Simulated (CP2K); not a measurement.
**Two attempts at AlBH4SSn (SMILES [SnH3][Al]1[BH][S]1)**

Wanted: energy and gradient of AlBH4SSn, MNDO.

Program for the calculation: CP2K 2026.2.

## Step 1: Starting point

AlBH4SSn has 8 atoms, charge 0, and is taken as a singlet. As SMILES, `[SnH3][Al]1[BH][S]1`. Geometry: a GFN2-xTB relaxation, a rough one for these elements and not checked as a minimum.

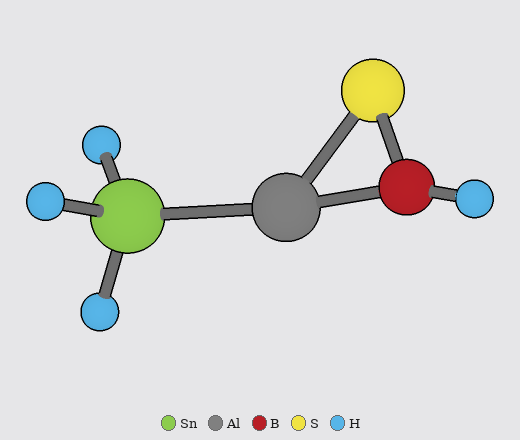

The structure, seen from a chosen angle (tin green, aluminium grey, boron red, sulfur yellow, hydrogen blue).

## Step 2: Try one

gas.inp

```
&global
  project gas
  run_type ENERGY_FORCE
  print_level MEDIUM
&end
&force_eval
  method QUICKSTEP
  &dft
    charge 0
    multiplicity 1
    &qs
      method GFN2
      eps_default 1.0E-10
      &se
        &coulomb
          cutoff [angstrom] 50
          rc_range [angstrom] 0
        &end
        &exchange
          cutoff [angstrom] 50
          rc_range [angstrom] 0
        &end
      &end
    &end
    &poisson
      periodic NONE
      poisson_solver ANALYTIC
    &end
    &scf
      scf_guess ATOMIC
      eps_scf 1.0E-06
      max_scf 100
      added_mos 2
      &diagonalization
        algorithm STANDARD
      &end
      &mixing
        method DIRECT_P_MIXING
        alpha 0.4
      &end
    &end
    &print
      &moments
        periodic F
        reference COM
        max_moment 1
      &end
      &mo ON
        energies T
        occupation_numbers T
        ndigits 6
        &each
          qs_scf 0
        &end
        add_last NUMERIC
      &end
      &hirshfeld OFF
      &end
    &end
  &end
  &subsys
    &cell
      abc [angstrom] 21.2 21.1 18.8
      periodic NONE
    &end
    &coord
      Sn     9.246935    11.872770     8.961225
      Al    10.969065    10.099640     9.814795
      B     12.436155     8.914760    10.405725
      S     13.192225    10.460730     9.878405
      H      8.007775    11.269320     7.984945
      H      8.370245    12.720230    10.128135
      H      9.856455    13.122080     8.008225
      H     12.997335     7.977920    10.815055
    &end
  &end
  &print
    &forces ON
    &end
  &end
&end
```

The run is started by

```
OMP_NUM_THREADS=1 cp2k.psmp -i gas.inp > gas.out 2>&1
```

Log:

```text
*******************************************************************************
 *   ___                                                                       *
 *  /   \                                                                      *
 * [ABORT]                                                                     *
 *  \___/                   invalid value for enumeration:GFN2                 *
 *    |                                                                        *
 *  O/|                                                                        *
 * /| |                                                                        *
 * / \                                     input/input_enumeration_types.F:215 *
 *******************************************************************************

 ===== Routine Calling Stack =====

            6 val_create_parsing
            5 section_vals_parse
            4 section_vals_parse
            3 section_vals_parse
            2 section_vals_parse
            1 read_input
```

Run time: 0.8 s. Hardware: 1 thread of Intel Xeon 6975P-C (Granite Rapids), shared host; peak memory 0.16 GiB.

## Step 3: Reading the log

The input was rejected.

The telling line is `\___/                   invalid value for enumeration:GFN2`. What is wrong: the keyword for the method is given a word that it doesn't take.

## Step 4: Second attempt

mol.inp

```
&GLOBAL
  PROJECT mol
  RUN_TYPE ENERGY_FORCE
  PRINT_LEVEL MEDIUM
&END GLOBAL
&FORCE_EVAL
  METHOD QUICKSTEP
  &DFT
    CHARGE 0
    MULTIPLICITY 1
    # Quickstep
    &QS
      METHOD MNDO
      EPS_DEFAULT 1.0E-10
      &SE
        &COULOMB
          CUTOFF [angstrom] 50
          RC_RANGE [angstrom] 0
        &END COULOMB
        &EXCHANGE
          CUTOFF [angstrom] 50
          RC_RANGE [angstrom] 0
        &END EXCHANGE
      &END SE
    &END QS
    &POISSON
      PERIODIC NONE
      POISSON_SOLVER ANALYTIC
    &END POISSON
    # SCF settings
    &SCF
      SCF_GUESS ATOMIC
      EPS_SCF 1.0E-06
      MAX_SCF 100
      ADDED_MOS 2
      &DIAGONALIZATION
        ALGORITHM STANDARD
      &END DIAGONALIZATION
      &MIXING
        METHOD DIRECT_P_MIXING
        ALPHA 0.4
      &END MIXING
    &END SCF
    &PRINT
      &MOMENTS
        PERIODIC F
        REFERENCE COM
        MAX_MOMENT 1
      &END MOMENTS
      &MO ON
        ENERGIES T
        OCCUPATION_NUMBERS T
        NDIGITS 6
        &EACH
          QS_SCF 0
        &END EACH
        ADD_LAST NUMERIC
      &END MO
      &HIRSHFELD OFF
      &END HIRSHFELD
    &END PRINT
  &END DFT
  &SUBSYS
    &CELL
      ABC [angstrom] 21.2 21.1 18.8
      PERIODIC NONE
    &END CELL
    &COORD
      Sn     9.246935    11.872770     8.961225
      Al    10.969065    10.099640     9.814795
      B     12.436155     8.914760    10.405725
      S     13.192225    10.460730     9.878405
      H      8.007775    11.269320     7.984945
      H      8.370245    12.720230    10.128135
      H      9.856455    13.122080     8.008225
      H     12.997335     7.977920    10.815055
    &END COORD
  &END SUBSYS
  # extra output
  &PRINT
    &FORCES ON
    &END FORCES
  &END PRINT
&END FORCE_EVAL
```

The run is started by

```
OMP_NUM_THREADS=1 cp2k.psmp -i mol.inp > mol.out 2>&1
```

Log:

```text
CP2K| version string:                                       CP2K version 2026.2
 CP2K| Input file name                                                   mol.inp

 GLOBAL| Basis set file name                                           BASIS_SET
 GLOBAL| Potential file name                                           POTENTIAL
 GLOBAL| Coordinate file name                                      __STD_INPUT__
 GLOBAL| Method name                                                        CP2K
 GLOBAL| Project name                                                        mol
 GLOBAL| Run type                                                   ENERGY_FORCE
 GLOBAL| FFT library                                                       FFTW3
 GLOBAL| Diagonalization library                                       ScaLAPACK
 GLOBAL| Global print level                                               MEDIUM
 GLOBAL| Total number of message passing processes                             1
 GLOBAL| Number of threads for this process                                    1
 GLOBAL| CPU model name                                 Intel(R) Xeon(R) 6975P-C

[... 168 lines left out ...]
  Step     Update method      Time    Convergence         Total energy    Change
[... 21 lines left out ...]
  *** SCF run converged in    19 steps ***
[... 6 lines left out ...]
  Total energy [eV]:                                         -495.78001189109477
[... 2 lines left out ...]
  Heat of formation [kcal/mol]:                                77.50228392236349
[... 23 lines left out ...]
 SE_DIPOLE| Dipole type                                             non-periodic
 SE_DIPOLE| Moment [a.u.]           0.68279113       0.48058781      -0.14015309
 SE_DIPOLE| Moment [Debye]          1.73548178       1.22153224      -0.35623359
 SE_DIPOLE| Derivative [a.u.]       0.00000000       0.00000000       0.00000000
[... 43 lines left out ...]
 -------------------------------------------------------------------------------
```

It took 0.86 s on 1 thread of Intel Xeon 6975P-C (Granite Rapids), shared host; peak memory 0.19 GiB.

## Step 5: Summary of results

Level: MNDO.

```
                quantity          value
            total energy   -18.21958 Eh
           dipole moment         2.15 D
             HOMO energy       -9.23 eV
             LUMO energy       -2.51 eV
           HOMO–LUMO gap        6.71 eV
       heat of formation  77.5 kcal/mol
largest force on an atom     4.567 eV/Å
```

What this shows: The largest force is 4.57 eV/Å: the shape isn't a stationary point for this species at this level.
